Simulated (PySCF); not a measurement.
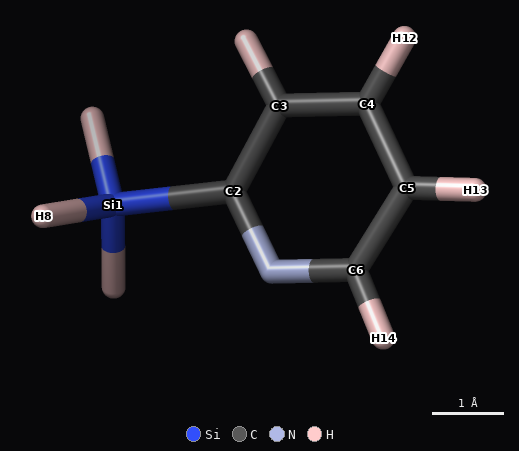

C5H7NSi, before the relaxation. The picture is a stick view, seen at a tilt.

The start comes from GFN2-xTB.

All numbers below come from PBE0-D3(BJ)/def2-SVP geometry optimisation, gas phase (PySCF).

```xyz
14

Si    2.3840    0.0167   -0.6941
C     0.5563    0.0230   -0.2052
C     0.0236   -0.7226    0.8429
C    -1.3284   -0.6290    1.1261
C    -2.1125    0.2095    0.3501
C    -1.4957    0.9141   -0.6736
N    -0.2076    0.8259   -0.9429
H     3.0206    1.2190   -0.1528
H     2.4849   -0.0153   -2.1496
H     3.0052   -1.1732   -0.1015
H     0.6675   -1.3669    1.4234
H    -1.7654   -1.1989    1.9347
H    -3.1714    0.3146    0.5315
H    -2.0618    1.5825   -1.3112
```

Where does the relaxation end?

Answer. After 8 geometry steps the energy has fallen by 0.068 eV. Largest force component: 0.7 eV/Å at the start, 0.004 eV/Å at the end. H8 moves most after the best rigid fit: 0.34 Å. By element the largest moves are H 0.34 Å, N 0.10 Å, C 0.10 Å, Si 0.01 Å. Some distances before and after: Si1–H10 1.467 → 1.497 Å, Si1–H8 1.464 → 1.493 Å, C6–H14 1.083 → 1.096 Å, C3–H11 1.080 → 1.093 Å. The run took about 70 core-seconds on a shared host.

Final geometry:

```xyz
14

Si    2.3830    0.0204   -0.6815
C     0.5569    0.0348   -0.1936
C     0.0090   -0.7823    0.8028
C    -1.3530   -0.6873    1.0830
C    -2.1204    0.2191    0.3588
C    -1.4877    0.9929   -0.6167
N    -0.1909    0.9076   -0.8886
H     2.9817    1.3690   -0.4563
H     2.5243   -0.3404   -2.1228
H     3.1162   -0.9853    0.1495
H     0.6432   -1.4836    1.3507
H    -1.8081   -1.3123    1.8557
H    -3.1914    0.3300    0.5420
H    -2.0636    1.7169   -1.2052
```

After the run, drawn alike:

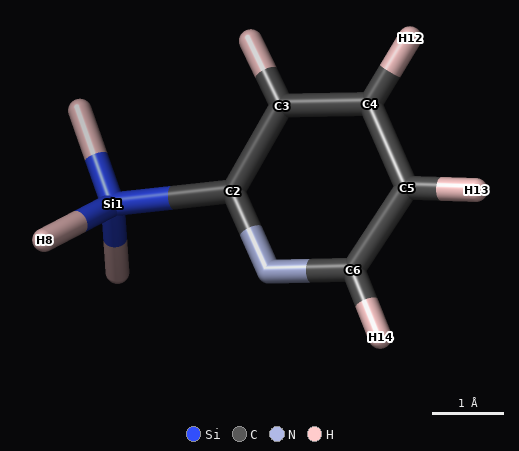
